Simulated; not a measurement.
# Gate voltage at the highest density: 1T-BiTeI under honeycomb InAs, AA'

A layer charged from one gate needs a voltage that grows with the carrier density; the slope is e over the total capacitance.

Set-up. Plane waves with PAW datasets (the program's set soft_2), PBE-D3(BJ); isolated slab, charged sheet 5 Å from the outer atoms behind model barriers, atoms held, Fermi-Dirac smearing of 0.05 eV. The voltage is that of the gate against the layer's Fermi level, from the uncharged case, which has a gap of 1.11 eV.

```
  run  added electrons (10¹³ per cm²)  gate voltage (V)
run 1                           −1.00             −1.20
run 2                           −2.00             −1.92
run 3                           −4.00             −3.32
run 4                           −7.00             −5.42
run 5                          −11.00                 ?
```

Q: Estimate the withheld value from the rows shown.

A least-squares line through the 4 rows shown has slope 0.7024 and intercept −0.5066; no row lies more than 0.01 V off it. The capacitance is 1.602/0.7024 = 2.28 µF/cm², against 1.77 µF/cm² for plates 5 Å apart in vacuum; it is the larger, as where the added charge has its centre outside the outer atoms (not examined here). The intercept is mostly the shift of the Fermi level from inside the gap to the band edge. At −11.00 it gives 0.7024 × (−11.00) + (−0.5066) = −8.23 V, beyond the rows fitted. Rounding and scatter of the rows alone allow about ±0.023 V there.

The run itself gives −8.25 V: a miss of −0.02 V, or 0.2 % of the value. The capacitance falls a little towards the highest density.

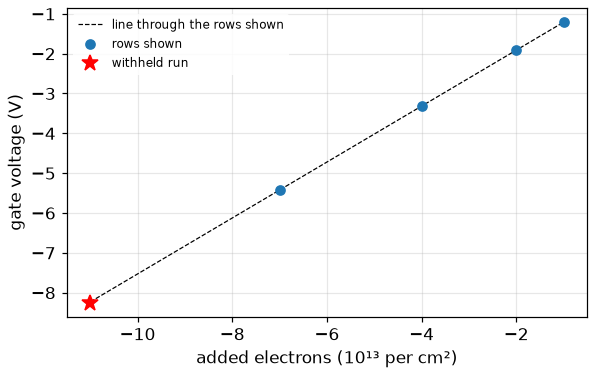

The fit and the withheld run.

**Limits.** The gates are model sheets, not atoms, and low densities sample few k-points. Spin-orbit coupling is left out, which changes the bands of elements this heavy.

Measured cost of this study's runs, whether or not they are used above (PBE-D3(BJ), InBiTeAsI, 5 atoms, cutoff 420 eV), all on 4 threads of Arm Neoverse V1, shared host:

| run | charge | k-mesh | wall time |
| --- | --- | --- | --- |
| cell relaxation | 0 | 12×12×1 | 2.6 min |
| SCF, bands and DOS | 0 | 48×48×1 | 6.2 min |
| SCF | +0.01637 | 48×48×1 | 6.4 min |
| SCF | +0.03274 | 48×48×1 | 6.2 min |
| SCF | +0.065479 | 48×48×1 | 6.4 min |
| SCF | +0.114589 | 48×48×1 | 6.5 min |
| SCF | +0.180068 | 48×48×1 | 6.4 min |
| SCF, bands and DOS | -0.03274 | 48×48×1 | 7 min |
| SCF, bands and DOS | -0.098219 | 48×48×1 | 7 min |

[Logs are printed without paths, hosts, clocks, repeated set-up lines and the standing remarks that a program may print on its own settings, such as how far it seeks lower states.]
